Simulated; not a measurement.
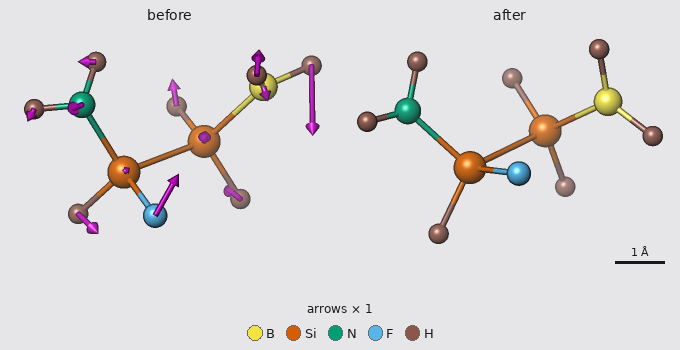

The structure of BSi2NH7F before (left) and after (right) a relaxation, at one scale. The purple arrows give the displacements, at their true length.

A ball-and-stick model, seen at a tilt.

The run was meant to prepare an end point of a later path (inversion) calculation, from a guessed geometry; whether the relaxed structure still is that end point isn't judged here.

These are results of RKS PBE-D4/def2-SVP, not measurements. Set-up: no spin polarisation; force threshold 0.015 eV/Å; at most 40 steps.

Q: Describe what moved and what it gained.

A: The relaxation stopped without meeting its thresholds, so the last structure isn't shown to be converged. It used up its limit of 40 steps. Over 34 accepted moves (39 points after the start) the energy falls by 21.9 kcal/mol. The largest force component goes from 2.5 to 0.13 eV/Å. The line search rejected the trial steps at points 11, 17, 20, 25, 31 of the run, counted from 0. The atom that moves furthest after the best rigid fit is an H atom (1.79 Å). Largest moves by element: H 1.79 Å, F 0.99 Å, N 0.59 Å, Si 0.36 Å, B 0.33 Å. Some distances before and after: Si–Si 2.210 → 2.373 Å, B–H 1.115 → 1.219 Å, H–Si 1.429 → 1.508 Å, B–Si 1.942 → 1.991 Å. Among the angles between lasting bonds that change: B–Si–Si 107.8° → 91.4°, Si–N–H 107.9° → 121.1°, B–Si–H 108.6° → 117.9°. Among other motions, groups turn about B–Si by about 85°, Si–Si by about 45°.

The PBE-D4/def2-SVP relaxation behind this (12 atoms in its input) lasted 1.8 min of wall time on 2 threads of Intel Xeon Platinum 8375C (Ice Lake), with a peak memory of 0.18 GiB. Launch command: `dft run input.yaml --threads 2 --pin off --max-ram 3072MiB --backend cpu --events-out ev --progress --plain --runs-dir out`. The host was shared with other jobs. The program was a development build.
